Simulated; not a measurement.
SnPH4Cl3: several calculations on one system

Part 1: Relaxation

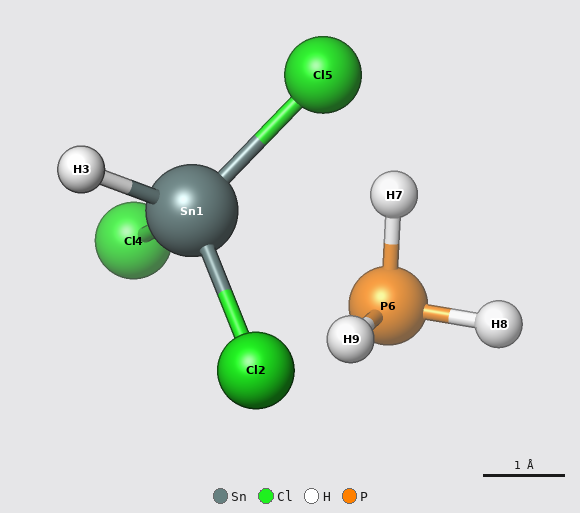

Starting structure of SnPH$_{4}$Cl$_{3}$. Style: ball-and-stick. Shown from a free direction.

The run was meant to prepare an end point of a later path (reaction) calculation, from a guessed geometry; whether the relaxed structure still is that end point isn't judged here.

All numbers below come from RKS PBE-D4/def2-SVP.

Input file:
```yaml
crystal:
  periodic: [false, false, false]
  atoms:
    - { symbol: Sn, position_ang: [0.232885, -0.052359, -0.005363] }
    - { symbol: Cl, position_ang: [0.654246, -0.065904, 2.353328] }
    - { symbol: H, position_ang: [1.763721, 0.107081, -0.775825] }
    - { symbol: Cl, position_ang: [-1.059765, 1.791307, -0.689802] }
    - { symbol: Cl, position_ang: [-0.746173, -2.086038, -0.677437] }
    - { symbol: P, position_ang: [-3.176831, 0.280168, 1.321158] }
    - { symbol: H, position_ang: [-2.964184, -0.7129, 0.30369] }
    - { symbol: H, position_ang: [-3.690172, -0.711458, 2.248883] }
    - { symbol: H, position_ang: [-1.861628, 0.138004, 1.858369] }
basis:
  gaussian: { orbitals: def2-SVP }
hamiltonian:
  xc: pbe
  dispersion: d4
relax:
  f_tol: 0.03
  max_steps: 50
output:
  orbitals: {}
```

Run as
```bash
dft run input.yaml --threads 4 --pin off --max-ram 5120MiB --backend cpu --events-out ev --progress --plain --runs-dir out
```

Question: Predict the outcome.

Answer: H9 moves most after the best rigid fit: 0.54 Å. By element the largest moves are H 0.54 Å, Sn 0.37 Å, P 0.35 Å, Cl 0.27 Å. Among the contacts that change: Sn1–Cl2 2.396 → 2.353 Å, P6–H9 1.428 → 1.441 Å, P6–H8 1.452 → 1.443 Å. Among the angles between lasting bonds that change: Cl2–Sn1–Cl4 112.8° → 107.7°, Cl2–Sn1–H3 106.5° → 111.1°, Cl4–Sn1–Cl5 111.4° → 107.7°. The energy falls by 16.8 kJ/mol in 8 accepted moves (10 points after the start). The largest force component goes from 0.68 to 0.014 eV/Å. The line search rejected the trial steps at points 4, 7 of the run, counted from 0. The forces were under the threshold at step 5 (counted from 0), but the run went on from there. Cost: 17 s on 4 threads of Arm Neoverse V1, on a shared host, peak memory 0.18 GiB.

The structure at the end:

```xyz
9

Sn    0.5552   -0.0584   -0.1787
Cl    0.8302   -0.0978    2.1575
H     2.0677    0.1125   -0.9761
Cl   -0.8914    1.7198   -0.6962
Cl   -0.5118   -2.0570   -0.8118
P    -3.5118    0.2643    1.4310
H    -3.0168   -0.7458    0.5298
H    -4.0904   -0.7274    2.3045
H    -2.2788    0.2778    2.1771
```

After the run, drawn alike:

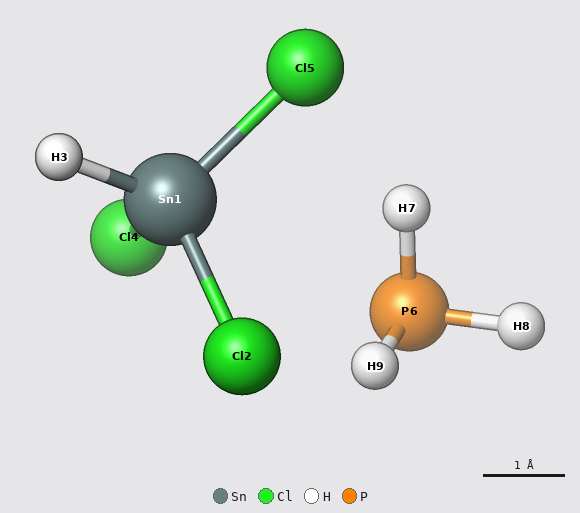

Limits of the set-up: the start holds two separate molecules, 2.6 Å apart at their closest, whose relative position is a soft coordinate.

Part 2: Relaxation

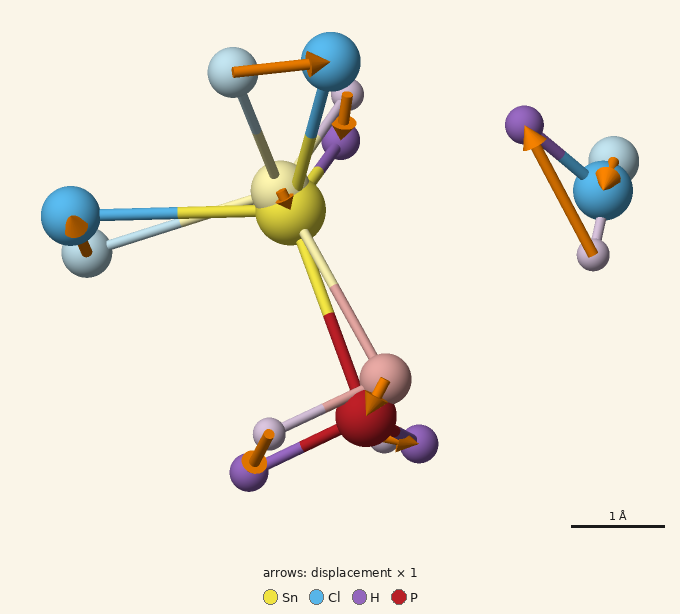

This is a relaxation of SnPH4Cl3. The starting structure is drawn faded, the final one solid; orange arrows show the displacements, at their true length. The two geometries are superimposed by the best rigid fit.

Style: ball-and-stick. Shown face on.

The run was meant to prepare an end point of a later path (reaction) calculation, from a guessed geometry; whether the relaxed structure still is that end point isn't judged here.

Level of theory: RKS PBE-D4/def2-SVP. Settings: no spin polarisation; force threshold 0.03 eV/Å; at most 50 steps.

Question: Which element moves most?

Answer: Hydrogen: up to 1.61 Å, against 1.09 Å for chlorine.

Question: Describe the change and its energy.

Answer: Over 31 accepted moves (34 points after the start) the energy falls by 4.12 kcal/mol. The largest force component goes from 0.93 to 0.015 eV/Å. The line search rejected the trial steps at points 1, 16, 19 of the run, counted from 0. The forces were under the threshold at step 10 (counted from 0), but the run went on from there. The atom that moves furthest after the best rigid fit is an H atom (1.61 Å). By element the largest moves are H 1.61 Å, Cl 1.09 Å, P 0.45 Å, Sn 0.24 Å. Some distances before and after: Cl–Sn 3.611 → 3.439 Å, P–Sn 2.478 → 2.523 Å, Cl–Sn 2.373 → 2.415 Å, Cl–H 1.342 → 1.321 Å. Bond angles that change, for instance: H–Sn–Cl 108.6° → 105.6°, Cl–Sn–Cl 105.9° → 103.5°, H–Sn–P 122.4° → 124.7°. Among other motions, groups turn about P–Sn by about 50°. Cost: 50 s on 4 threads of Arm Neoverse V1, with other jobs on the host, peak memory 0.19 GiB.

Limits of the set-up: the start holds two separate molecules, 2.6 Å apart at their closest, whose relative position is a soft coordinate.

Part 3: Path

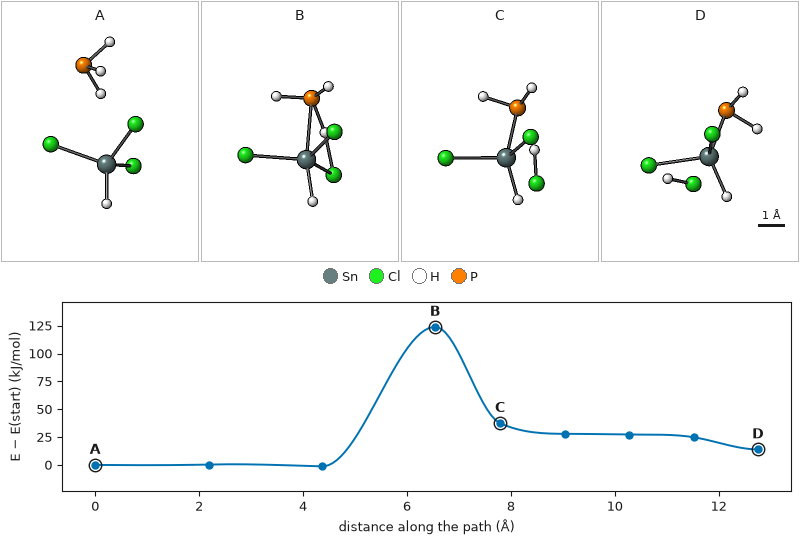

NEB run on SnPH4Cl3, made up at the start of SnHCl3 and PH3. Images are numbered from 0 (start) to 8 (end). Frames A to D are images 0, 3, 4, 8. The picture is a ball-and-stick view, seen from a free direction.

Level of theory: RKS PBE-D4/def2-SVP. Settings: 7 movable images; climbing image; force threshold 0.03 eV/Å; iteration limit 60; starting path through a guess of the saddle point.

Read off the barrier and say what moves.

Breaking: H–P (1.44 → 3.61 Å), Cl–Sn (2.35 → 3.44 Å). Forming: Cl–H (3.13 → 1.32 Å), P–Sn (4.39 → 2.52 Å). Forward barrier 123.9 kJ/mol, backward barrier 110.0 kJ/mol, with image 3 at the top; the reaction energy is +13.9 kJ/mol. Image 2 lies below both ends, at −1.3 kJ/mol, which points to an intermediate minimum that so few images don't resolve. The band converged in 33 iterations. The largest component of the band force went from 5.8 to 0.021 eV/Å. The climbing image converged on the top of the path. Its vibrational analysis gives one imaginary mode (540i cm⁻¹), as a transition state must have.

Limits of the set-up: the start holds two separate molecules, 3.1 Å apart at their closest, whose relative position is a soft coordinate.
